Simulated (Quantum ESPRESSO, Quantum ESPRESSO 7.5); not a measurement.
# 1T-GeS2, 1 layer: vacuum convergence

Wanted: the cheapest sound input for 1T-GeS2, 1 layer, from a series that sets result against time.

Method: plane-wave DFT, PBE, SG15 norm-conserving pseudopotentials, in Quantum ESPRESSO 7.5.

### 1. The structure

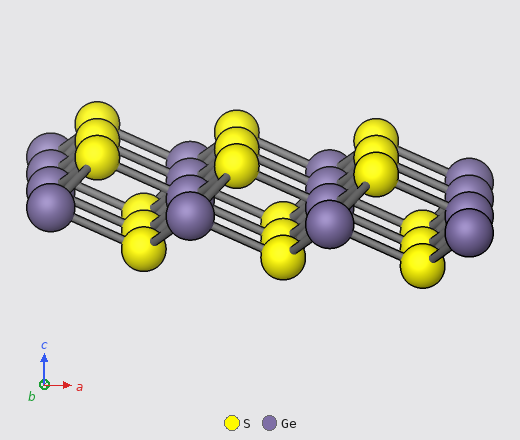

The cell as given, nearly edge on (sulfur yellow, germanium purple). 3×3×1 cells are drawn. Some periodic images of atoms are drawn too.

The cell holds 3 atoms: 2 S and 1 Ge. Its edges and angles: a = 3.450 Å, b = 3.450 Å, c = 25.789 Å, α = 90.0°, β = 90.0°, γ = 120.0°. It derives from GeS2. Vacuum lies along c.

This sheet is a model structure: its symmetry is held, and its stability is not tested here.

### 2. SCF with pw.x: 24 Å of vacuum

The first run is the reference of the series.

c0.in

```
&control
  prefix = 'c0'
  outdir = './out'
  pseudo_dir = './pseudo'
  calculation = 'scf'
  tprnfor = .true.
/
&system
  ibrav = 0
  nat = 3
  ntyp = 2
  ecutwfc = 60
  ecutrho = 240
  occupations = 'smearing'
  smearing = 'fd'
  degauss = 0.004
/
&electrons
  conv_thr = 1e-07
  mixing_beta = 0.4
  electron_maxstep = 120
  mixing_mode = 'local-TF'
/
ATOMIC_SPECIES
  S   32.0600  S_ONCV_PBE-1.2.upf
  Ge  72.6300  Ge_ONCV_PBE-1.2.upf
CELL_PARAMETERS angstrom
  3.45000000000000 0.00000000000000 0.00000000000000
  -1.72500000000000 2.98778764305631 0.00000000000000
  0.00000000000000 0.00000000000000 25.78885438199983
ATOMIC_POSITIONS crystal
  S   0.666666666667 0.333333333333 0.465317296466
  Ge  0.000000000000 0.000000000000 0.500000000000
  S   0.333333333333 0.666666666667 0.534682703534
K_POINTS automatic
  12 12 1 0 0 0
```

The run is started by

```console
OMP_NUM_THREADS=1 mpirun -n 4 pw.x -nk 4 -in c0.in > c0.out
```

Log:

```text
Program PWSCF v.7.5 starts
[citation notice left out]

     Parallel version (MPI & OpenMP), running on       4 processor cores
     Number of MPI processes:                 4
     Threads/MPI process:                     1

     MPI processes distributed on     1 nodes
[...]
Current dimensions of program PWSCF are:
     Max number of different atomic species (ntypx) = 10
     Max number of k-points (npk) =  40000
     Max angular momentum in pseudopotentials (lmaxx) =  4
     Message from routine setup:
     using ibrav=0 with symmetry is DISCOURAGED, use correct ibrav instead

     K-points division:     npool     =       4
     Subspace diagonalization in iterative solution of the eigenvalue problem:
     a serial algorithm will be used

     G-vector sticks info
     --------------------
     sticks:   dense  smooth     PW     G-vecs:    dense   smooth      PW
     Sum         703     703    199               112471   112471   17837

     Using Slab Decomposition

     bravais-lattice index     =            0
     lattice parameter (alat)  =       6.5196  a.u.
     unit-cell volume          =    1793.8969 (a.u.)^3
     number of atoms/cell      =            3
     number of atomic types    =            2
     number of electrons       =        26.00
     number of Kohn-Sham states=           17
     kinetic-energy cutoff     =      60.0000  Ry
     charge density cutoff     =     240.0000  Ry
     scf convergence threshold =      1.0E-07
     mixing beta               =       0.4000
     number of iterations used =            8  local-TF  mixing
     Exchange-correlation= PBE
                           (   1   4   3   4   0   0   0)

     celldm(1)=   6.519555  celldm(2)=   0.000000  celldm(3)=   0.000000
     celldm(4)=   0.000000  celldm(5)=   0.000000  celldm(6)=   0.000000

     crystal axes: (cart. coord. in units of alat)
               a(1) = (   1.000000   0.000000   0.000000 )
               a(2) = (  -0.500000   0.866025   0.000000 )
               a(3) = (   0.000000   0.000000   7.475030 )

     reciprocal axes: (cart. coord. in units 2 pi/alat)
               b(1) = (  1.000000  0.577350 -0.000000 )
               b(2) = (  0.000000  1.154701  0.000000 )
               b(3) = (  0.000000 -0.000000  0.133779 )

     PseudoPot. # 1 for S  read from file:
     ./pseudo/S_ONCV_PBE-1.2.upf
     Pseudo is Norm-conserving, Zval =  6.0
     Generated using ONCVPSP code by D. R. Hamann
     Using radial grid of  602 points,  4 beta functions with:
                l(1) =   0
                l(2) =   0
                l(3) =   1
                l(4) =   1

     PseudoPot. # 2 for Ge read from file:
     ./pseudo/Ge_ONCV_PBE-1.2.upf
     Pseudo is Norm-conserving, Zval = 14.0
     Generated using ONCVPSP code by D. R. Hamann
     Using radial grid of  602 points,  6 beta functions with:
                l(1) =   0
                l(2) =   0
                l(3) =   1
                l(4) =   1
                l(5) =   2
                l(6) =   2

     atomic species   valence    mass     pseudopotential
     S                 6.00    32.06000     S ( 1.00)
     Ge               14.00    72.63000     Ge( 1.00)

     12 Sym. Ops., with inversion, found

   Cartesian axes

     site n.     atom                  positions (alat units)
         1        S      tau(   1) = (   0.5000000   0.2886751   3.4782609  )
         2        Ge     tau(   2) = (   0.0000000   0.0000000   3.7375151  )
         3        S      tau(   3) = (  -0.0000000   0.5773503   3.9967694  )

     number of k points=    19  Fermi-Dirac smearing, width (Ry)=  0.0040
                       cart. coord. in units 2pi/alat
        k(    1) = (   0.0000000   0.0000000   0.0000000), wk =   0.0138889
        k(    2) = (   0.0000000   0.0962250   0.0000000), wk =   0.0833333
        k(    3) = (   0.0000000   0.1924501   0.0000000), wk =   0.0833333
        k(    4) = (   0.0000000   0.2886751   0.0000000), wk =   0.0833333
        k(    5) = (   0.0000000   0.3849002   0.0000000), wk =   0.0833333
        k(    6) = (   0.0000000   0.4811252   0.0000000), wk =   0.0833333
        k(    7) = (   0.0000000  -0.5773503   0.0000000), wk =   0.0416667
        k(    8) = (   0.0833333   0.1443376   0.0000000), wk =   0.0833333
        k(    9) = (   0.0833333   0.2405626   0.0000000), wk =   0.1666667
        k(   10) = (   0.0833333   0.3367877   0.0000000), wk =   0.1666667
[...]
k(   19) = (   0.3333333   0.5773503   0.0000000), wk =   0.0277778

     Dense  grid:   112471 G-vectors     FFT dimensions: (  36,  36, 243)

     Estimated max dynamical RAM per process >     152.27 MB

     Estimated total dynamical RAM >     526.69 MB

     Initial potential from superposition of free atoms

     starting charge      25.9255, renormalised to      26.0000

     negative rho (up, down):  1.573E-04 0.000E+00
     Starting wfcs are random

     total cpu time spent up to now is        0.8 secs

     per-process dynamical memory:    89.6 Mb

     Self-consistent Calculation

     iteration #  1     ecut=    60.00 Ry     beta= 0.40
     Davidson diagonalization with overlap
     ethr =  1.00E-02,  avg # of iterations = 13.5

     Threshold (ethr) on eigenvalues was too large:
     Diagonalizing with lowered threshold

     Davidson diagonalization with overlap
     ethr =  4.97E-04,  avg # of iterations =  3.5

     negative rho (up, down):  4.194E-06 0.000E+00

     total cpu time spent up to now is        9.0 secs

     total energy              =    -182.28886876 Ry
     estimated scf accuracy    <       0.12370972 Ry

     iteration #  2     ecut=    60.00 Ry     beta= 0.40
[...]
negative rho (up, down):  2.318E-06 0.000E+00

[...]
total energy              =    -182.26463865 Ry
     estimated scf accuracy    <       0.05591384 Ry

     iteration #  3     ecut=    60.00 Ry     beta= 0.40
[...]
total energy              =    -182.27564232 Ry
     estimated scf accuracy    <       0.00077359 Ry

     iteration #  4     ecut=    60.00 Ry     beta= 0.40
[...]
c_bands:  1 eigenvalues not converged
[...]
total energy              =    -182.27596771 Ry
     estimated scf accuracy    <       0.00023968 Ry

     iteration #  5     ecut=    60.00 Ry     beta= 0.40
[...]
total energy              =    -182.27598003 Ry
     estimated scf accuracy    <       0.00006077 Ry

     iteration #  6     ecut=    60.00 Ry     beta= 0.40
[...]
total energy              =    -182.27598350 Ry
     estimated scf accuracy    <       0.00001704 Ry

     iteration #  7     ecut=    60.00 Ry     beta= 0.40
[...]
total energy              =    -182.27598614 Ry
     estimated scf accuracy    <       0.00000608 Ry

     iteration #  8     ecut=    60.00 Ry     beta= 0.40
[...]
total energy              =    -182.27598703 Ry
     estimated scf accuracy    <       0.00000797 Ry

     iteration #  9     ecut=    60.00 Ry     beta= 0.40
[...]
negative rho (up, down):  1.751E-05 0.000E+00

[...]
total energy              =    -182.27598947 Ry
     estimated scf accuracy    <       0.00000134 Ry

     iteration # 10     ecut=    60.00 Ry     beta= 0.40
[...]
negative rho (up, down):  1.036E-05 0.000E+00

[...]
total energy              =    -182.27599055 Ry
     estimated scf accuracy    <       0.00000091 Ry

     iteration # 11     ecut=    60.00 Ry     beta= 0.40
[...]
negative rho (up, down):  3.029E-06 0.000E+00

[...]
total energy              =    -182.27599099 Ry
     estimated scf accuracy    <       0.00000019 Ry

     iteration # 12     ecut=    60.00 Ry     beta= 0.40
[...]
End of self-consistent calculation

          k = 0.0000 0.0000 0.0000 ( 13945 PWs)   bands (ev):

   -28.1081 -28.1081 -27.9494 -27.9282 -27.9282 -20.6144 -15.1436  -7.1349
    -5.8581  -5.8581  -5.6327  -5.6327  -3.6258  -1.5259   0.1482   1.7061
     1.7061

          k = 0.0000 0.0962 0.0000 ( 13972 PWs)   bands (ev):

   -28.1106 -28.1052 -27.9461 -27.9295 -27.9281 -20.5141 -15.0935  -7.4835
    -6.8411  -6.6647  -5.4793  -4.8516  -3.1805  -0.9283   0.3457   1.4775
     1.7862

          k = 0.0000 0.1925 0.0000 ( 14010 PWs)   bands (ev):

   -28.1178 -28.0974 -27.9376 -27.9322 -27.9279 -20.2134 -14.9734  -9.0563
    -7.4939  -7.1592  -5.7532  -4.1432  -2.8177  -0.3409   0.7822   2.0774
     2.1480

          k = 0.0000 0.2887 0.0000 ( 14046 PWs)   bands (ev):

   -28.1283 -28.0870 -27.9391 -27.9273 -27.9228 -19.7151 -14.9038 -10.5717
    -8.1839  -7.6369  -5.7621  -3.7205  -3.1131  -0.4629   1.3703   2.9566
     3.0673

          k = 0.0000 0.3849 0.0000 ( 14072 PWs)   bands (ev):

   -28.1393 -28.0768 -27.9438 -27.9262 -27.9098 -19.0301 -15.1568 -11.5478
    -8.6974  -8.2565  -5.5185  -3.7312  -3.5506  -0.6956   1.9675   3.6852
     4.1432

          k = 0.0000 0.4811 0.0000 ( 14092 PWs)   bands (ev):

   -28.1476 -28.0697 -27.9473 -27.9252 -27.9003 -18.2017 -15.8922 -11.8380
    -9.0130  -8.7959  -5.1734  -4.3166  -3.5110  -0.8897   2.2711   4.1143
     5.2040

[...]
the Fermi energy is    -2.0767 ev

!    total energy              =    -182.27599105 Ry
     estimated scf accuracy    <          8.6E-09 Ry
     smearing contrib. (-TS)   =      -0.00000006 Ry
     internal energy E=F+TS    =    -182.27599099 Ry

     The total energy is F=E-TS. E is the sum of the following terms:
     one-electron contribution =   -1538.25288550 Ry
     hartree contribution      =     770.88180251 Ry
     xc contribution           =     -27.03262334 Ry
     ewald contribution        =     612.12771534 Ry

     convergence has been achieved in  12 iterations

     Forces acting on atoms (cartesian axes, Ry/au):

     atom    1 type  1   force =     0.00000000    0.00000000   -0.24844512
     atom    2 type  2   force =    -0.00000000    0.00000000    0.00000000
     atom    3 type  1   force =     0.00000000   -0.00000000    0.24844512

     Total force =     0.351354     Total SCF correction =     0.000141

[...]
=------------------------------------------------------------------------------=
   JOB DONE.
=------------------------------------------------------------------------------=
```

Wall time 35 s (4 MPI ranks of Arm Neoverse V2, shared host); peak memory 0.56 GiB.

Numbers from this step:

| Property | Result |
| --- | --- |
| free energy | -2479.9912 eV |
| Fermi energy | -2.077 eV |
| valence top, on the run's zero | -2.783 eV |
| conduction bottom, on the run's zero | -1.526 eV |
| gap by band count | 1.257 eV |

The program's own clock; routines nest. Time by routine:

```csv
routine,wall time (s),calls
PWSCF,34.79,1
electrons,33.88,1
c_bands,21.22,13
cegterg,19.48,65
h_psi,16.93,326
fftw,16.27,8209
vloc_psi,15.46,326
mix_rho,8.63,13
ffts,5.73,1290
sum_band,2.86,13
v_of_rho,1.07,13
calbec,0.75,346
init_run,0.74,1
add_vuspsi,0.73,326
```

The run needed 12 iterations to bring the estimated error under 1e-07 Ry; the largest force on any atom, held or free, is 6.39 eV/Å, so this geometry is far from relaxed and its levels are not those of the real material.

### 3. Potential by pp.x

The vacuum level is read from the electrostatic potential (plot_num = 11), averaged over planes.

c0.pot.in

```
&inputpp
  prefix = 'c0'
  outdir = './out'
  filplot = 'c0.pot.dat'
  plot_num = 11
/
```

The run is started by

```console
OMP_NUM_THREADS=1 mpirun -n 4 pp.x -in c0.pot.in > c0.pot.out
```

Log:

```text
[banner, memory and clock lines left out]
Program POST-PROC v.7.5 starts

          URL

     ./out/c0.save/

     IMPORTANT: XC functional enforced from input :
     Exchange-correlation= PBE
                           (   1   4   3   4   0   0   0)
     Any further DFT definition will be discarded
     Please, verify this is what you really want

     Calling punch_plot, plot_num =  11
     Writing data to file  c0.pot.dat
     Message from routine chdens:
     namelist plot not found or invalid, exiting
```

The job ended after 0.73 s (4 MPI ranks; peak memory 0.09 GiB).

Numbers from this step:

```
potential in the middle of the vacuum, over the valence top : 5.829 eV
```

Electrostatic potential energy of an electron; zero at the highest filled level of the SCF mesh. The potential energy, planar mean by z:

```csv
z (Å),"potential energy, planar mean (eV)"
0,5.83
2,5.83
4,5.83
6,5.83
8,5.83
10,5.72
12,-22.2
14,-15.4
16,5.77
18,5.83
20,5.83
22,5.83
24,5.83
```

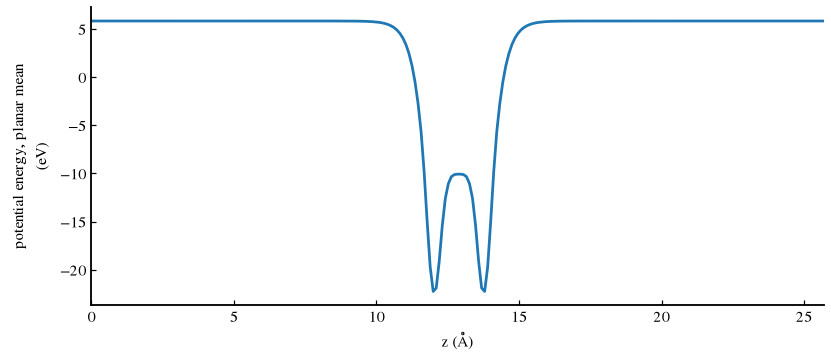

Potential energy, planar mean, plotted against z.

Inside the slab this potential holds the local part of the pseudopotentials, which can be repulsive at the nuclei; only its value in the vacuum has a meaning of its own.

### 4. SCF with pw.x: 18 Å of vacuum

c2.in, as its differences from the input of step 2:

```diff
@@ -1,3 +1,3 @@
 &control
-  prefix = 'c0'
+  prefix = 'c2'
   outdir = './out'
@@ -29,7 +29,7 @@
   -1.72500000000000 2.98778764305631 0.00000000000000
-  0.00000000000000 0.00000000000000 25.78885438199983
+  0.00000000000000 0.00000000000000 19.78885438199983
 ATOMIC_POSITIONS crystal
-  S   0.666666666667 0.333333333333 0.465317296466
+  S   0.666666666667 0.333333333333 0.454801466839
   Ge  0.000000000000 0.000000000000 0.500000000000
-  S   0.333333333333 0.666666666667 0.534682703534
+  S   0.333333333333 0.666666666667 0.545198533161
 K_POINTS automatic
```

The run is started by

```console
OMP_NUM_THREADS=1 mpirun -n 4 pw.x -nk 4 -in c2.in > c2.out
```

Log:

```text
[banner, memory and clock lines left out]
Program PWSCF v.7.5 starts
[...]
Message from routine setup:
[...]
number of electrons       =        26.00
     number of Kohn-Sham states=           17
     kinetic-energy cutoff     =      60.0000  Ry
     charge density cutoff     =     240.0000  Ry
[...]
number of k points=    19  Fermi-Dirac smearing, width (Ry)=  0.0040
[...]
Dense  grid:    86291 G-vectors     FFT dimensions: (  36,  36, 192)
[...]
negative rho (up, down):  1.447E-04 0.000E+00
     Starting wfcs are random
[...]
negative rho (up, down):  1.232E-08 0.000E+00
[...]
estimated scf accuracy    <       0.12357121 Ry
[...]
estimated scf accuracy    <       0.05670747 Ry
[...]
estimated scf accuracy    <       0.00077054 Ry
[...]
estimated scf accuracy    <       0.00028569 Ry
[...]
estimated scf accuracy    <       0.00008221 Ry
[...]
estimated scf accuracy    <       0.00001631 Ry
[...]
estimated scf accuracy    <       0.00000584 Ry
[...]
estimated scf accuracy    <       0.00000390 Ry
[...]
estimated scf accuracy    <       0.00000043 Ry
[...]
estimated scf accuracy    <       0.00000011 Ry
[...]
the Fermi energy is    -1.1538 ev
!    total energy              =    -182.27602725 Ry
     estimated scf accuracy    <          8.9E-09 Ry
     smearing contrib. (-TS)   =      -0.00000006 Ry
     internal energy E=F+TS    =    -182.27602719 Ry
[...]
one-electron contribution =   -1107.70143639 Ry
     hartree contribution      =     556.48862478 Ry
     xc contribution           =     -27.03268415 Ry
     ewald contribution        =     395.96946856 Ry
     convergence has been achieved in  11 iterations
[...]
Total force =     0.351383     Total SCF correction =     0.000087
[...]
```

Wall time 23 s (4 MPI ranks); peak memory 0.47 GiB.

Numbers from this step:

| Quantity | Value |
| --- | --- |
| free energy | -2479.9917 eV |
| Fermi energy | -1.154 eV |
| valence top, on the run's zero | -1.860 eV |
| conduction bottom, on the run's zero | -0.6031 eV |

The program's own clock; routines nest. Time by routine:

```csv
routine,wall time (s),calls
PWSCF,22.39,1
electrons,21.69,1
c_bands,14.61,12
cegterg,13.12,60
h_psi,11.28,306
fftw,10.64,7644
vloc_psi,10.23,306
mix_rho,4.43,12
ffts,2.66,1052
sum_band,1.85,12
v_of_rho,0.71,12
init_run,0.57,1
calbec,0.54,326
add_vuspsi,0.52,306
```

### 5. Electrostatic potential

c2.pot.in

```
&inputpp
  prefix = 'c2'
  outdir = './out'
  filplot = 'c2.pot.dat'
  plot_num = 11
/
```

The run is started by

```console
OMP_NUM_THREADS=1 mpirun -n 4 pp.x -in c2.pot.in > c2.pot.out
```

Wall time 0.7 s (4 MPI ranks); peak memory 0.11 GiB; 2.5 s of CPU time.

Counted from each run's own zero (the valence top), the vacuum level differs from the first run's by +0 meV.

### 6. Self-consistent run: 14 Å of vacuum

c4.in, as its differences from the input of step 4:

```diff
@@ -1,3 +1,3 @@
 &control
-  prefix = 'c2'
+  prefix = 'c4'
   outdir = './out'
@@ -29,7 +29,7 @@
   -1.72500000000000 2.98778764305631 0.00000000000000
-  0.00000000000000 0.00000000000000 19.78885438199983
+  0.00000000000000 0.00000000000000 15.78885438199983
 ATOMIC_POSITIONS crystal
-  S   0.666666666667 0.333333333333 0.454801466839
+  S   0.666666666667 0.333333333333 0.443350722645
   Ge  0.000000000000 0.000000000000 0.500000000000
-  S   0.333333333333 0.666666666667 0.545198533161
+  S   0.333333333333 0.666666666667 0.556649277355
 K_POINTS automatic
```

The run is started by

```console
OMP_NUM_THREADS=1 mpirun -n 4 pw.x -nk 4 -in c4.in > c4.out
```

Log:

```text
[banner, memory and clock lines left out]
Program PWSCF v.7.5 starts
[...]
Message from routine setup:
[...]
number of electrons       =        26.00
     number of Kohn-Sham states=           17
     kinetic-energy cutoff     =      60.0000  Ry
     charge density cutoff     =     240.0000  Ry
[...]
number of k points=    19  Fermi-Dirac smearing, width (Ry)=  0.0040
[...]
Dense  grid:    68913 G-vectors     FFT dimensions: (  36,  36, 150)
[...]
negative rho (up, down):  1.324E-04 0.000E+00
     Starting wfcs are random
[...]
estimated scf accuracy    <       0.12367273 Ry
[...]
estimated scf accuracy    <       0.05608741 Ry
[...]
estimated scf accuracy    <       0.00082728 Ry
[...]
estimated scf accuracy    <       0.00025312 Ry
[...]
estimated scf accuracy    <       0.00004870 Ry
[...]
estimated scf accuracy    <       0.00000912 Ry
[...]
estimated scf accuracy    <       0.00000237 Ry
[...]
estimated scf accuracy    <       0.00000272 Ry
[...]
estimated scf accuracy    <       0.00000020 Ry
[...]
the Fermi energy is    -0.1498 ev
!    total energy              =    -182.27602886 Ry
     estimated scf accuracy    <       0.00000005 Ry
     smearing contrib. (-TS)   =      -0.00000006 Ry
     internal energy E=F+TS    =    -182.27602880 Ry
[...]
one-electron contribution =    -823.01033012 Ry
     hartree contribution      =     415.10364448 Ry
     xc contribution           =     -27.03267574 Ry
     ewald contribution        =     252.66333257 Ry
     convergence has been achieved in  10 iterations
[...]
Total force =     0.351338     Total SCF correction =     0.000186
[...]
```

The job ended after 17 s (4 MPI ranks; peak memory 0.43 GiB).

Numbers from this step:

| Item | Value |
| --- | --- |
| Fermi energy | -0.1498 eV |
| valence top, on the run's zero | -0.8564 eV |
| conduction bottom, on the run's zero | 0.4010 eV |

The program's own clock; routines nest. Time by routine:

```csv
routine,wall time (s),calls
PWSCF,16.59,1
electrons,16.02,1
c_bands,11.02,11
cegterg,9.77,55
h_psi,8.39,272
fftw,7.88,7143
vloc_psi,7.6,272
mix_rho,3.07,11
ffts,1.89,904
sum_band,1.34,11
v_of_rho,0.54,11
init_run,0.46,1
calbec,0.41,292
add_vuspsi,0.38,272
```

### 7. Potential by pp.x

c4.pot.in

```
&inputpp
  prefix = 'c4'
  outdir = './out'
  filplot = 'c4.pot.dat'
  plot_num = 11
/
```

The run is started by

```console
OMP_NUM_THREADS=1 mpirun -n 4 pp.x -in c4.pot.in > c4.pot.out
```

Run time: 0.68 s. Hardware: 4 MPI ranks; peak memory 0.12 GiB; 2.4 s of CPU time.

Numbers from this step:

```
potential in the middle of the vacuum, over the valence top : 5.831 eV
```

Counted from each run's own zero (the valence top), the vacuum level differs from the first run's by +2 meV.

(Continued in part 2 of 2.)

[Logs are printed without paths, hosts, clocks, repeated set-up lines and the standing remarks that a program may print on its own settings, such as how far it seeks lower states.]

[Hosts, paths, dates, database ids (printed as entryN), source tags and the programs' standing remarks are cut or masked in the printed files.]

[Maps of the electrostatic potential energy from the unnamed code leave out the sawtooth potential of an applied field or a dipole correction, so their vacuum need not be flat; planar profiles and work functions include it.]
